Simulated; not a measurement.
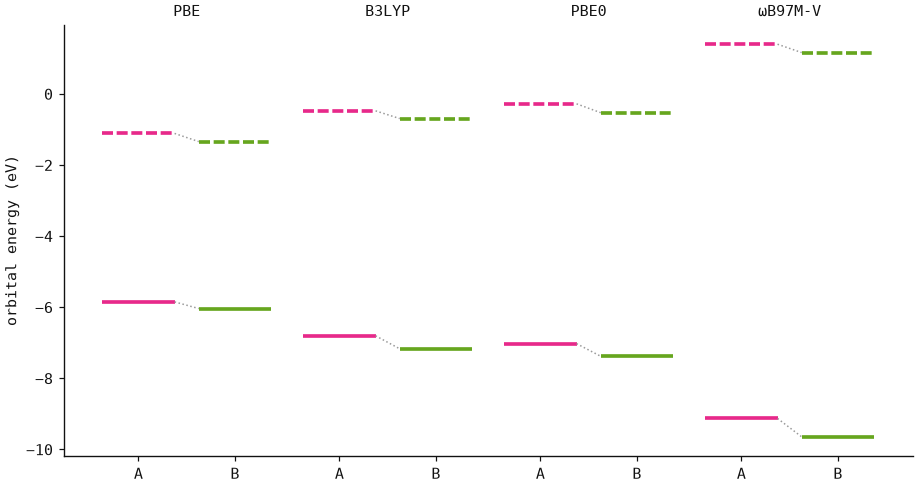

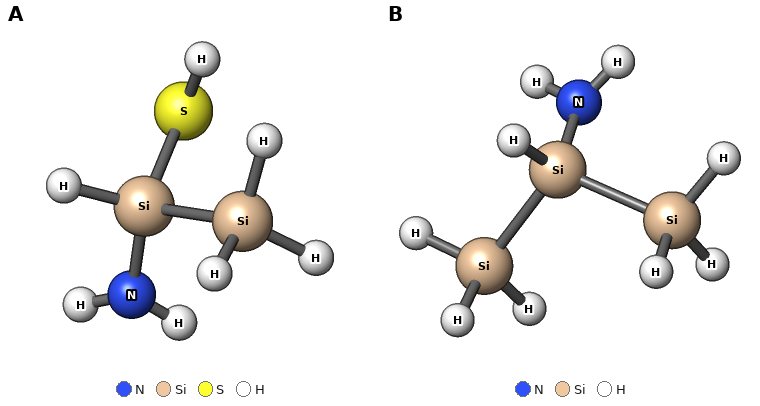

One change: A, Si₂NH₇S (SMILES N[Si@@H]([SiH3])S), becomes B, Si₃NH₉ (SMILES N[SiH]([SiH3])[SiH3]). SH on Si is replaced by SiH₃. HOMO (solid) and LUMO (dashed) computed in def2-TZVPP at PBE0-D4/def2-TZVP geometries, both minima by their frequencies, gas phase. Empty levels above zero depend strongly on the basis.

Question: What does the change do to HOMO and LUMO?

Answer: PBE: the HOMO falls by 0.19 eV, the LUMO falls by 0.23 eV, and the separation goes from 4.74 to 4.70 eV. B3LYP: the HOMO falls by 0.37 eV, the LUMO falls by 0.22 eV, and the separation goes from 6.33 to 6.48 eV. PBE0: the HOMO falls by 0.35 eV, the LUMO falls by 0.25 eV, and the separation goes from 6.75 to 6.85 eV. ωB97M-V: the HOMO falls by 0.52 eV, the LUMO falls by 0.24 eV, and the separation goes from 10.53 to 10.81 eV.

Question: Do the functionals agree on the effect?

Answer: They agree on the direction for both levels; the HOMO shift lies between −0.52 and −0.19 eV and the LUMO shift between −0.25 and −0.22 eV, while the separations themselves differ by up to 6.1 eV between functionals.
